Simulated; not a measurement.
# C2H8AlClO3Zn2: what the fields show

Input file:

```
crystal:
  periodic: [false, false, false]
  atoms:
    - {symbol: Al, position_ang: [-0.424860, 0.375754, -0.013113]}
    - {symbol: Cl, position_ang: [2.509072, -1.142024, 1.704881]}
    - {symbol: C, position_ang: [-1.803443, 0.679462, -1.388950]}
    - {symbol: C, position_ang: [-1.020265, -0.018806, 1.834466]}
    - {symbol: H, position_ang: [1.497333, -0.318027, 1.697764]}
    - {symbol: O, position_ang: [0.961762, 1.444448, 0.019489]}
    - {symbol: Zn, position_ang: [2.436684, 1.300757, -0.961784]}
    - {symbol: O, position_ang: [3.419532, -0.085204, -1.613153]}
    - {symbol: Zn, position_ang: [2.169834, -1.204273, -0.927154]}
    - {symbol: O, position_ang: [0.323638, -1.342633, -0.641786]}
    - {symbol: H, position_ang: [-2.311360, 1.636007, -1.226427]}
    - {symbol: H, position_ang: [-1.389590, 0.718392, -2.403486]}
    - {symbol: H, position_ang: [-2.584500, -0.089446, -1.385695]}
    - {symbol: H, position_ang: [-1.689450, -0.886221, 1.844177]}
    - {symbol: H, position_ang: [-0.269154, -0.203903, 2.610908]}
    - {symbol: H, position_ang: [-1.602031, 0.838597, 2.193449]}
    - {symbol: H, position_ang: [-0.223200, -1.703181, -1.343786]}
basis:
  gaussian: {orbitals: def2-TZVPP}
hamiltonian: {xc: pbe0, dispersion: d4}
output: {orbitals: {seedname: orbitals}}
```

Command:

```sh
dft run in.yaml --threads 4 --pin off --events-out ev --progress --plain --max-ram 66560MiB --backend cuda --devices 0, --max-vram 37GiB
```

A transition-state structure; geometry: PBE0-D4/def2-TZVP.

All numbers below come from RKS PBE0-D4/def2-TZVPP.

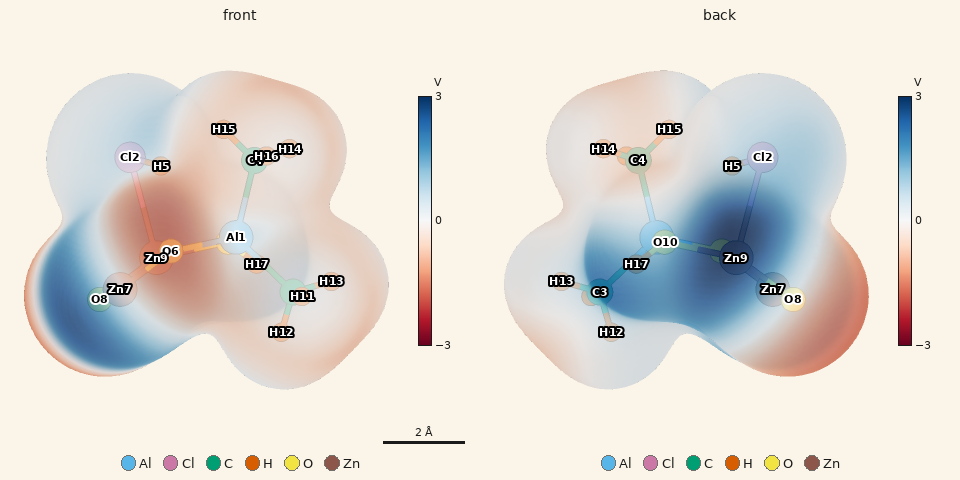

Figure 1. The molecular electrostatic potential painted on the density surface at 0.001 e/bohr³, seen from the front and from behind; red is negative and blue positive.

**Which sites attract a positive test charge, and which a negative one?**

A positive charge is drawn to the negative regions and a negative charge to the positive ones. The most negative region (about −1.6 V, or −37 kcal/mol for a unit charge) lies over O8, the most positive (about +2.9 V, or +67 kcal/mol for a unit charge) over Zn9. O8 is a likely acceptor of a hydrogen bond.

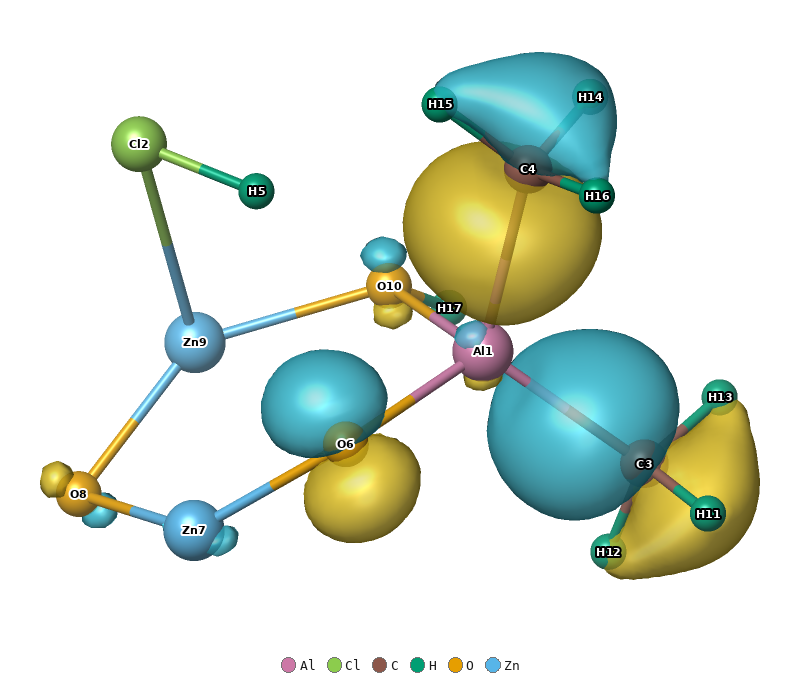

Figure 2. One frontier orbital at ±0.15 Å⁻³ᐟ² (yellow and cyan are the two phases), seen at a tilt.

**Which orbital is it: HOMO or LUMO?**

The HOMO, at −6.72 eV. It lies mainly on C3 (about 25 %), C4 (about 25 %), Al1 (about 15 %) and O6 (about 15 %).

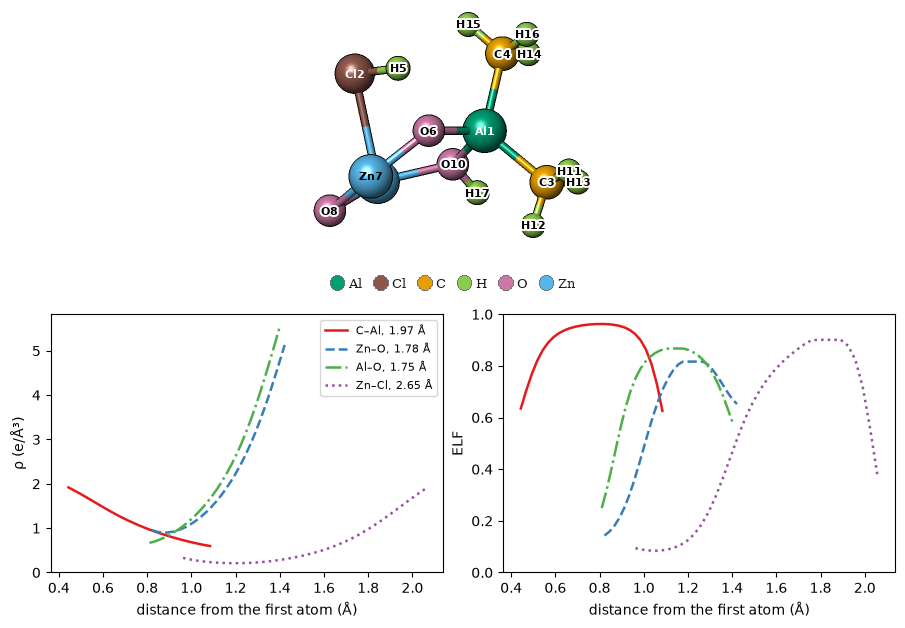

Figure 3. Total electron density and electron localisation function along straight lines between neighbouring atoms. The curves leave out the atomic cores. The structure is drawn too.

**Compare the contacts.**

C–Al (1.97 Å): ρ is about 0.7 e/Å³ halfway; the ELF peaks at about 0.95 between the atoms, as expected for a polar covalent bond.
Zn–O (1.78 Å): ρ at the midpoint is about 0.9 e/Å³; the ELF peaks at about 0.80 in the valence shell of O, 0.6 Å from its nucleus, and is about 0.20 at the midpoint.
Al–O (1.75 Å): ρ is about 0.78 e/Å³ halfway; the ELF peaks at about 0.85 in the valence shell of O, 0.6 Å from its nucleus, and is about 0.50 at the midpoint.
Zn–Cl (2.65 Å): the density is about 0.24 e/Å³ at the midpoint, with its minimum of 0.21 e/Å³ about 1.2 Å from Zn; the ELF peaks at about 0.90 in the valence shell of Cl, 0.9 Å from its nucleus, and drops to about 0.10 between the two atoms.

The PBE0-D4/def2-TZVPP run behind this (17 atoms in its input) took 6 s of wall time on one NVIDIA H100 GPU, with 4 threads of AMD EPYC 7R13. The host and GPU were shared, so the time is rough. The program was a development build.
